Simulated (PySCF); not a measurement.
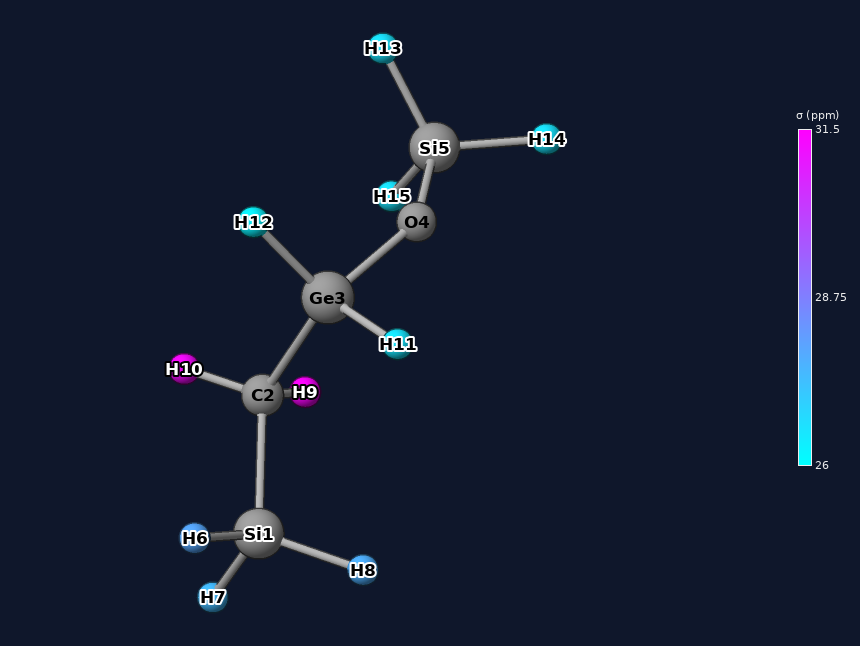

Atoms are coloured by their isotropic NMR shieldings (H only, the others grey). Geometry: an image of a reaction path computed with GFN2-xTB, not a minimum. Level of theory: GIAO PBE0/pcSseg-1 NMR shielding, non-relativistic, gas phase (PySCF 2.14.0).

Which H atom is the most shielded (lowest chemical shift)?

H9 (31.39 ppm).

Which H atom is the least shielded (highest chemical shift)?

H12 (26.27 ppm).

How wide is the range of H shifts?

5.12 ppm.

Give the isotropic NMR shieldings of the H atoms atom by atom.

```json
{"atom": "H6", "σ (ppm)": "27.88"}
{"atom": "H7", "σ (ppm)": "27.47"}
{"atom": "H8", "σ (ppm)": "27.70"}
{"atom": "H9", "σ (ppm)": "31.39"}
{"atom": "H10", "σ (ppm)": "31.27"}
{"atom": "H11", "σ (ppm)": "26.53"}
{"atom": "H12", "σ (ppm)": "26.27"}
{"atom": "H13", "σ (ppm)": "26.60"}
{"atom": "H14", "σ (ppm)": "26.56"}
{"atom": "H15", "σ (ppm)": "26.57"}
```

The PBE0/pcSseg-1 NMR shielding run behind this (15 atoms in its input) needed 23 s on one thread of Intel Xeon Platinum 8488C, with a peak memory of 0.89 GiB. The host was shared with other jobs, which can slow a run.
